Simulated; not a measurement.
## Run report: CH$_{3}$N, single-point calculation

System: CH$_{3}$N.
Method: BLYP/def2-TZVP, RKS.

The geometry was optimised with PBE0/def2-SVP.

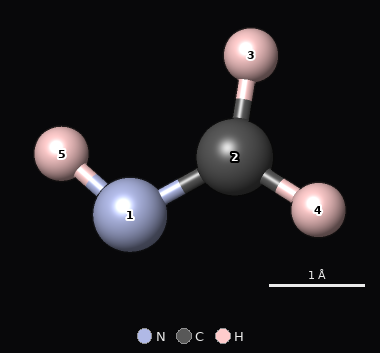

*The structure as given in the input (ball-and-stick view, seen at a tilt; atoms are numbered from 1 in the order of the input).*

Bond lengths as drawn: C–H 1.10 to 1.11 Å, C–N 1.26 Å and H–N 1.03 Å.

The input:
```yaml
crystal:
  periodic: [false, false, false]
  atoms:
    - symbol: N
      position_ang: [0.235310, -0.827750, -0.192811]
    - symbol: C
      position_ang: [0.593027, -0.799468, 1.019290]
    - symbol: H
      position_ang: [-0.091219, -0.812671, 1.889376]
    - symbol: H
      position_ang: [1.667786, -0.758469, 1.261479]
    - symbol: H
      position_ang: [-0.788004, -0.863741, -0.260933]
basis:
  gaussian: {orbitals: def2-TZVP}
hamiltonian: {xc: {name: BLYP}}
```

Run on 1 thread of Arm Neoverse V2, 24 GiB of memory available, shared host.

Launched with:
```bash
dft run job.yaml --threads 1 --pin off --max-ram 3480MiB --events-out events.jsonl --progress --plain --runs-dir runs
```

Output:
```
Functional definition: BLYP
  name "BLYP"
  parameter beta = 0.0042
  parameter a = 0.04918
  parameter b = 0.132
  parameter c = 0.2533
  parameter d = 0.349
  exchange = b88_x(beta = beta)
  correlation = lyp_c(a = a, b = b, c = c, d = d)
467 factors; their error is unknown
mean field evaluation 1: about -2567.7858 eV, gradient 5.9e1 eV
mean field evaluation 2: about -2548.1580 eV, gradient 1.0e2 eV
mean field evaluation 4: about -2574.8694 eV, gradient 1.2e1 eV
mean field evaluation 8: about -2575.1711 eV, gradient 3.9e-2 eV
mean field evaluation 16: about -2575.1518 eV, gradient 3.8e-5 eV
mean field -2575.15184761 eV, -94.6350848992 hartree, gradient 3.8e-5 eV, S^2 0.000000; 0 other end points of the search recorded, 0 dependent functions left out
reference -2575.15209928 eV, -94.6350941478 hartree; 8, 8 occupied and 72, 72 virtual orbitals, 467 factors
Total energy: -2575.15209928 eV, -94.6350941478 hartree
```

Results in brief:

| quantity | value |
| --- | --- |
| outcome | converged |
| total energy | −94.635094 hartree |
| basis functions | 80 |
| SCF solution under orbital rotations | stable |
| wall time | 0.78 s |
| peak memory | 0.084 GiB |
